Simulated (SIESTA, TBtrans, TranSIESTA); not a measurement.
# 13 atomic layers of Si(001), Si-terminated, between Fe(100) leads: electron transport, part 2 of 4

Aim: the magnetoresistance of 13 atomic layers of Si(001), Si-terminated, between Fe(100) leads. The current runs along the third cell vector; the first and last atoms are layers of the leads.

SIESTA 5.4.2, TranSIESTA 5.4.2 and TBtrans 5.4.2; LDA, numerical atomic orbitals (SZP), PseudoDojo norm-conserving files converted to PSML; Green functions with half-infinite leads (the session's first sound run).

So far. Step 2 (One principal layer of the lead): SIESTA lists orbital radii in bohr. The longest on the lead's atoms, 6.52 bohr, is 3.45 Å, so two such orbitals overlap up to 6.90 Å; the nearest atoms of layers two apart are 10.11 Å apart. The projectors of the pseudopotentials let the Hamiltonian reach a little farther than the overlap.

## Step 3: The junction at zero bias, case parallel

This step: LDA, numerical atomic orbitals (SZP), PseudoDojo norm-conserving files converted to PSML; open system by non-equilibrium Green functions (TranSIESTA 5.4.2).

Now the junction itself. A periodic cycle gives a start, then the density is found from Green functions with open boundaries, summed on a complex contour that starts below the deepest valence shell.

DEV.fdf reads:

```
SystemLabel DEV
NumberOfAtoms 47
NumberOfSpecies 2
%block ChemicalSpeciesLabel
  1 26 Fe
  2 14 Si
%endblock ChemicalSpeciesLabel
LatticeConstant 1.0 Ang
%block LatticeVectors
  4.002224 0.000000 0.000000
  0.000000 4.002224 0.000000
  0.000000 0.000000 41.567281
%endblock LatticeVectors
AtomicCoordinatesFormat Ang
%block AtomicCoordinatesAndAtomicSpecies
  0.000000 0.000000 0.707500 1
  2.001112 2.001112 0.707500 1
  2.001112 0.000000 2.122500 1
  0.000000 2.001112 2.122500 1
  0.000000 0.000000 3.537500 1
  2.001112 2.001112 3.537500 1
  2.001112 0.000000 4.952500 1
  0.000000 2.001112 4.952500 1
  0.000000 0.000000 6.367500 1
  2.001112 2.001112 6.367500 1
  2.001112 0.000000 7.782500 1
  0.000000 2.001112 7.782500 1
  0.000000 0.000000 9.197500 1
  2.001112 2.001112 9.197500 1
  2.001112 0.000000 10.612500 1
  0.000000 2.001112 10.612500 1
  0.000000 0.000000 12.127640 2
  2.001112 0.000000 13.452390 2
  2.001112 2.001112 14.777140 2
  0.000000 2.001112 16.101890 2
  0.000000 0.000000 17.426640 2
  2.001112 0.000000 18.751390 2
  2.001112 2.001112 20.076140 2
  0.000000 2.001112 21.400890 2
  0.000000 0.000000 22.725640 2
  2.001112 0.000000 24.050390 2
  2.001112 2.001112 25.375140 2
  0.000000 2.001112 26.699890 2
  0.000000 0.000000 28.024640 2
  2.001112 0.000000 29.539781 1
  0.000000 2.001112 29.539781 1
  0.000000 0.000000 30.954781 1
  2.001112 2.001112 30.954781 1
  2.001112 0.000000 32.369781 1
  0.000000 2.001112 32.369781 1
  0.000000 0.000000 33.784781 1
  2.001112 2.001112 33.784781 1
  2.001112 0.000000 35.199781 1
  0.000000 2.001112 35.199781 1
  0.000000 0.000000 36.614781 1
  2.001112 2.001112 36.614781 1
  2.001112 0.000000 38.029781 1
  0.000000 2.001112 38.029781 1
  0.000000 0.000000 39.444781 1
  2.001112 2.001112 39.444781 1
  2.001112 0.000000 40.859781 1
  0.000000 2.001112 40.859781 1
%endblock AtomicCoordinatesAndAtomicSpecies
%block DM.InitSpin
  1 2.50
  2 2.50
  3 2.50
  4 2.50
  5 2.50
  6 2.50
  7 2.50
  8 2.50
  9 2.50
  10 2.50
  11 2.50
  12 2.50
  13 2.50
  14 2.50
  15 2.50
  16 2.50
  30 2.50
  31 2.50
  32 2.50
  33 2.50
  34 2.50
  35 2.50
  36 2.50
  37 2.50
  38 2.50
  39 2.50
  40 2.50
  41 2.50
  42 2.50
  43 2.50
  44 2.50
  45 2.50
  46 2.50
  47 2.50
%endblock DM.InitSpin
XC.Functional LDA
XC.Authors PW92
PAO.BasisSize SZP
PAO.EnergyShift 0.01 Ry
PAO.SplitNorm 0.15
Mesh.Cutoff 300 Ry
ElectronicTemperature 300 K
Spin polarized
MaxSCFIterations 200
SCF.MustConverge true
SCF.DM.Tolerance 0.002
SCF.H.Tolerance 0.03 eV
TS.SCF.DM.Tolerance 0.0001
TS.SCF.H.Tolerance 2.205e-04 Ry
SCF.Mixer.Method Pulay
SCF.Mixer.Weight 0.05
SCF.Mixer.History 10
WriteMullikenPop 1
%block kgrid.MonkhorstPack
  6 0 0 0.0
  0 6 0 0.0
  0 0 2 0.0
%endblock kgrid.MonkhorstPack
%block TS.Elecs
  Left
  Right
%endblock TS.Elecs
%block TS.Elec.Left
  HS ELEC.TSHS
  DM-init bulk
  chemical-potential Left
  semi-inf-direction -A3
  electrode-position 1
  bulk true
  Eta 0.0001 eV
  Out-of-core true
  tbt.Out-of-core false
%endblock TS.Elec.Left
%block TS.Elec.Right
  HS ELEC.TSHS
  DM-init bulk
  chemical-potential Right
  semi-inf-direction +A3
  electrode-position end -1
  bulk true
  Eta 0.0001 eV
  Out-of-core true
  tbt.Out-of-core false
%endblock TS.Elec.Right
%block TS.ChemPots
  Left
  Right
%endblock TS.ChemPots
%block TS.ChemPot.Left
  mu V/2
  contour.eq
    begin
      C-Left
      T-Left
    end
%endblock TS.ChemPot.Left
%block TS.Contour.C-Left
  part circle
  from -110.0 eV + V/2 to -10 kT + V/2
  points 40
  method g-legendre
%endblock TS.Contour.C-Left
%block TS.Contour.T-Left
  part tail
  from prev to inf
  points 10
  method g-fermi
%endblock TS.Contour.T-Left
%block TS.ChemPot.Right
  mu -V/2
  contour.eq
    begin
      C-Right
      T-Right
    end
%endblock TS.ChemPot.Right
%block TS.Contour.C-Right
  part circle
  from -110.0 eV - V/2 to -10 kT - V/2
  points 40
  method g-legendre
%endblock TS.Contour.C-Right
%block TS.Contour.T-Right
  part tail
  from prev to inf
  points 10
  method g-fermi
%endblock TS.Contour.T-Right
TS.Elecs.Neglect.Principal true
TS.Contours.Eq.Pole 2.5 eV
%block TS.Contours.nEq
  neq
%endblock TS.Contours.nEq
%block TS.Contour.nEq.neq
  part line
  from -|V|/2 - 5 kT to |V|/2 + 5 kT
  delta 0.02 eV
  method mid-rule
%endblock TS.Contour.nEq.neq
Diag.ParallelOverK true
SaveElectrostaticPotential true
DM.UseSaveDM true
SolutionMethod transiesta
TS.Voltage 0 eV
TS.SCF.dQ.Converge false
TS.Contours.nEq.Eta 0.005 eV
```

Command:

```console
$ OMP_NUM_THREADS=1 mpirun -n 4 siesta DEV.fdf > parallel.scf0.out
```

The program printed:

```text
[set-up: chosen lines alone; mixer, timer, moment and ruler lines and repeats of a warning are left out throughout]
                           *  WELCOME TO SIESTA  *
reinit: Reading from file DEV.fdf
reinit: System Label: DEV
Semicore shell(s) with  8 electrons included in the valence for Fe
# WARNING: This information might be incomplete!
siesta: System type = bulk
initatomlists: Number of atoms, orbitals, and projectors:     47   559   846
redata: Spin configuration                          = collinear
redata: Mesh Cutoff                                 =   300.0000 Ry
redata: Max. number of SCF Iter                     =      200
Total number of electrons:   596.000000
siesta: k-grid: Number of k-points = 46
Electrode: Left has very few k-points in the semi-infinite direction, at least 20 is recommended.
ts: Voltage                                         =    0.0000 Volts
ts: Electronic temperature                          =  300.000000 K
ts: Solution method                                 =    BTD
ts:           >> Electrodes <<
ts: >> Left
ts:   Semi-infinite direction for electrode         = negative wrt. E3
ts:   Chemical shift                                =    0.000000 eV
ts:   Electronic temperature                        =  300.000000 K
ts:   Bulk H, S in electrode region                 =    T
ts: >> Right
ts:   Semi-infinite direction for electrode         = positive wrt. E3
ts:   Chemical shift                                =    0.000000 eV
ts:   Electronic temperature                        =  300.000000 K
ts:   Bulk H, S in electrode region                 =    T
ts:            >> Residual contour <<
ts:    Number of poles                              =   16
ts:          >> Equilibrium contour <<
 Left principal cell is perfect!
 Right principal cell is perfect!
Attempting to read DM, EDM from TSDE file... Failed...
Attempting to read DM from file... Failed...
transiesta: Initialization run using siesta
InitMesh: MESH = 48 x 48 x 450 = 1036800
InitMesh: Mesh cutoff (required, used) =   300.000   323.910 Ry
[...]
iscf     Eharris(eV)        E_KS(eV)     FreeEng(eV)     dDmax    Ef(eV) dHmax(eV)
   scf:    1  -114085.362968  -116279.419654  -116279.527278  0.908558 -2.633751402.872523
   scf:    2   292793.146445    12817.307042    12817.236924  0.751288  3.348514**********
   scf:    3  -117861.406792  -115305.551057  -115305.657669  0.805895 -3.219192234.275083
   scf:    4  -116837.475685  -117151.227581  -117151.306162  0.184356 -2.648823 96.609994
   scf:    5  -117245.870193  -117280.227215  -117280.316073  0.143612 -2.665224 50.719875
   scf:    6  -117262.553766  -117283.022879  -117283.112727  0.042383 -2.675280 45.525555
   scf:    7  -117293.509124  -117299.653051  -117299.736746  0.097867 -3.062269 13.424582
   scf:    8  -117300.267024  -117303.074255  -117303.161194  0.041696 -3.113057 12.539713
   scf:    9  -117257.914044  -117289.509263  -117289.605033  0.065100 -3.293916 55.529402
   scf:   10  -117325.428419  -117313.726173  -117313.817958  0.061324 -4.175386 25.006915
   scf:   11  -117316.209135  -117315.582401  -117315.675765  0.022539 -4.465259 21.290883
   scf:   12  -117317.138196  -117316.655273  -117316.750867  0.022237 -4.516743 17.394945
[... 38 further cycles ...]
ts-scf:   14  -150239.116110  -150239.136496  -150239.136496  0.000404 -4.601453  0.039842
ts-q:         D        E1        C1        E2        C2         dQ    Qup-Qdn
ts-q:   211.014   191.067     0.983   191.067     0.939  0.229E-02  0.720E+02
ts-scf:   15  -150239.082713  -150239.109626  -150239.109626  0.000565 -4.601453  0.029298
ts-q:   211.014   191.067     0.983   191.067     0.938  0.202E-02  0.720E+02
ts-scf:   16  -150239.057960  -150239.083803  -150239.083803  0.000625 -4.601453  0.020795
ts-q:   211.014   191.067     0.983   191.067     0.938  0.185E-02  0.719E+02
ts-scf:   17  -150239.068015  -150239.075917  -150239.075917  0.000293 -4.601453  0.018234
ts-q:   211.014   191.067     0.983   191.067     0.938  0.181E-02  0.719E+02
ts-scf:   18  -150239.040850  -150239.058378  -150239.058378  0.000740 -4.601453  0.013360
ts-q:   211.014   191.067     0.983   191.067     0.938  0.190E-02  0.719E+02
ts-scf:   19  -150239.065796  -150239.062068  -150239.062068  0.000929 -4.601453  0.013864
ts-q:   211.014   191.067     0.983   191.067     0.939  0.193E-02  0.719E+02
ts-scf:   20  -150239.075111  -150239.068588  -150239.068588  0.000128 -4.601453  0.012788
ts-q:   211.012   191.067     0.983   191.067     0.939  0.117E-02  0.719E+02
ts-scf:   21  -150239.096043  -150239.082343  -150239.082343  0.001074 -4.601453  0.008851
ts-q:   211.013   191.067     0.984   191.067     0.939  0.179E-02  0.719E+02
ts-scf:   22  -150239.093540  -150239.087907  -150239.087907  0.000290 -4.601453  0.009976
ts-q:   211.013   191.067     0.984   191.067     0.939  0.169E-02  0.718E+02
ts-scf:   23  -150239.095839  -150239.091872  -150239.091872  0.000675 -4.601453  0.005363
ts-q:   211.013   191.067     0.984   191.067     0.939  0.163E-02  0.718E+02
ts-scf:   24  -150239.076937  -150239.084405  -150239.084405  0.000476 -4.601453  0.005443
ts-q:   211.012   191.067     0.984   191.067     0.939  0.149E-02  0.718E+02
ts-scf:   25  -150239.082169  -150239.083294  -150239.083294  0.000078 -4.601453  0.002581
SCF Convergence by DM+H criterion
max |DM_out - DM_in|         :     0.0000779064
max |H_out - H_in|      (eV) :     0.0025805846
     Q(TS) - Q(dev)          :     0.0014936554
SCF cycle converged after 25 iterations
[...]
siesta: E_KS(eV) =          -117319.8472
[...]
Max    2.353693    constrained
[...]
Max    2.353693    constrained
[...]
[... cut ...]
[...]
transiesta: Charge distribution, target =    596.00000
Total charge                  [Q]  :    333.91064    262.09085    596.00149
Device                        [D]  :    116.14103     94.87136
Left                          [E1] :   108.18047     82.88613
Left                 / device [C1] :     0.48843      0.49525
Right                         [E2] :   108.18047     82.88613
Right                / device [C2] :     0.46111      0.47770
Other                         [O]  :      0.45914      0.47427
Excess charge                [dQ]  :  1.49366E-03
[...]
siesta: Final energy (eV):
siesta:  Band Struct. =  -20157.374279
siesta:       Kinetic =   54085.560164
siesta:       Hartree =  802655.950189
siesta:         Edftu =       0.000000
siesta:       Eso     =       0.000000
siesta:    Ext. field =       0.000000
siesta:         Exch. =  -15495.566294
siesta:         Corr. =   -1336.440137
siesta:     Bulk bias =       0.000000
siesta:   Exch.-corr. =  -16832.006431
siesta:  Ion-electron =-1662537.092410
siesta:       Ion-ion =  705307.741302
siesta:       Ekinion =       0.000000
siesta: D3 dispersion =       0.000000
siesta:         Total = -117319.847187
ts:         E-dN  =       0.000000
ts:     Band Stru =   -6249.827147
ts:       Kinetic =   16287.092187
ts:      Ion-elec =-1657657.860541
ts:         Total = -150239.083294
siesta:         Fermi =      -4.601453
[...]
WARNING: BASIS_ENTHALPY and BASIS_HARRIS_ENTHALPY files are deprecated. They will be removed in future releases.
[...]
Job completed
Job completed
```

Wall time 23 min (4 MPI ranks of Arm Neoverse V1, shared host); peak memory 1.6 GiB.

This step gave:

* orbitals: 559
* excess charge of the open region: 0.00149 e

Mulliken moment by element, in μB:

| element | atoms | mean | spread (r.m.s.) | least | largest |
| --- | --- | --- | --- | --- | --- |
| Fe | 34 | 2.12 | 0.07 | 1.94 | 2.33 |
| Si | 13 | -0.02 | 0.06 | -0.16 | 0.02 |

The atoms farthest from the mean of their element:

| atom | x, y, z (Å) | Mulliken moment (μB) |
| --- | --- | --- |
| Fe30 | 2.00, 0.00, 29.54 | 2.33 |
| Fe16 | 0.00, 2.00, 10.61 | 2.32 |
| Fe14 | 2.00, 2.00, 9.20 | 1.94 |
| Fe33 | 2.00, 2.00, 30.95 | 1.95 |
| Si29 | 0.00, 0.00, 28.02 | -0.16 |
| Si17 | 0.00, 0.00, 12.13 | -0.16 |
| Fe31 | 0.00, 2.00, 29.54 | 2.20 |
| Fe15 | 2.00, 0.00, 10.61 | 2.20 |

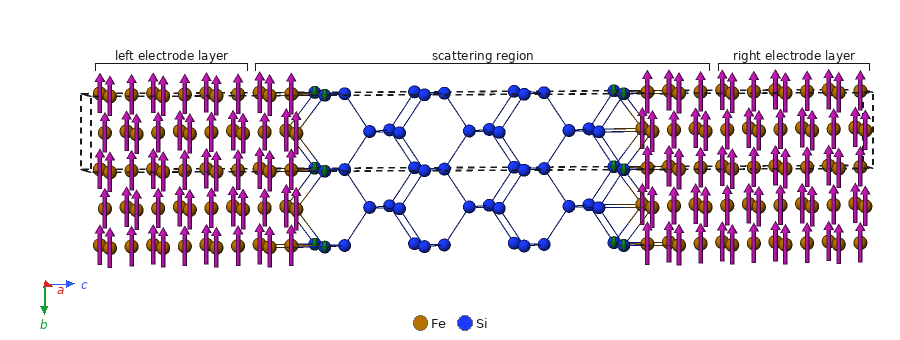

Mulliken moment as arrows, the longest 2.33 μB. Up and down stand for the sign. Arrows give size and sign along the axis of quantisation, drawn up and down the page. Each arrow also spans its atom, so small moments look longer than they are. The two directions have two colours. 1×2×1 cells are drawn. Some periodic images of atoms are drawn too.

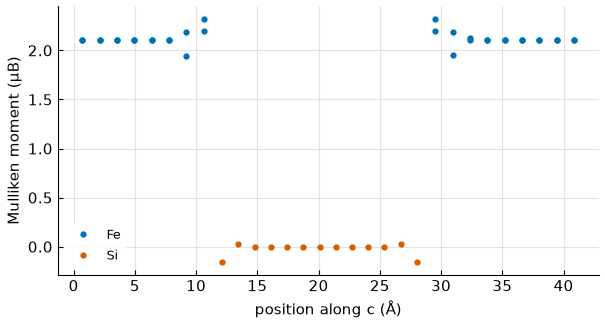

Mulliken moment along the cell.

The open region is not held to a fixed charge; it ends 0.0015 electron over neutrality, which is small. The largest force on an atom between the electrode layers and over 3 Å from them is 2.4 eV/Å, so this geometry lies well off its minimum at this level.

(Part 2 of 4 ends here.)

[Logs are printed without paths, hosts, clocks, repeated set-up lines and the standing remarks that a program may print on its own settings, such as how far it seeks lower states.]

[Hosts, paths, dates, database ids (printed as entryN), source tags and the programs' standing remarks are cut or masked in the printed files.]

[The hand estimate by Mott's formula is printed only where it lies within 25 % of the full integral.]
